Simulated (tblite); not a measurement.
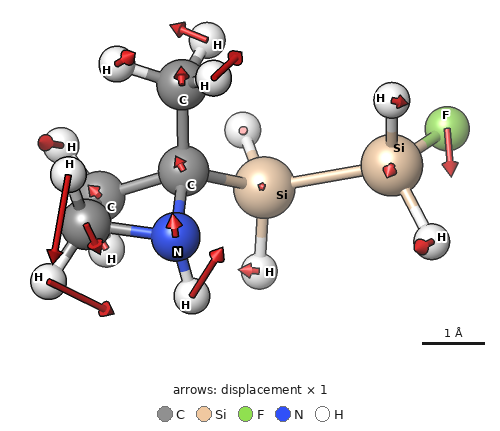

A relaxation of C4H12FNSi2. The starting structure is drawn; red arrows show the displacements, at their true length. The two geometries are superimposed by the best rigid fit.

The picture is a ball-and-stick view, seen at a tilt.

Method: GFN2-xTB geometry optimisation, gas phase in tblite. 

Atoms of which element are displaced furthest, and by how much?

Answer. Hydrogen: up to 1.52 Å, against 0.84 Å for fluorine.

What happened in the run?

Answer. The largest move after the best rigid fit is that of an H atom, 1.52 Å. Largest moves by element: H 1.52 Å, F 0.84 Å, C 0.63 Å, N 0.43 Å, Si 0.31 Å. Some distances before and after: Si–Si 2.209 → 2.304 Å, F–Si 1.674 → 1.615 Å, C–Si 1.867 → 1.916 Å, H–N 1.053 → 1.015 Å. Bond angles that change, for instance: Si–Si–H 109.9° → 118.1°, C–N–H 110.1° → 116.8°, H–C–H 115.8° → 109.5°. Among other motions, torsion angles change about C–N by about 50°, C–N by about 50°, C–C by about 45°. The energy falls by 100.1 kJ/mol in 158 geometry steps.

Time and hardware: the GFN2-xTB geometry optimisation behind this (20 atoms in its input) took 1.3 s of wall time on one thread of Arm Neoverse V1, with a peak memory of 0.24 GiB. The host was shared with other jobs.
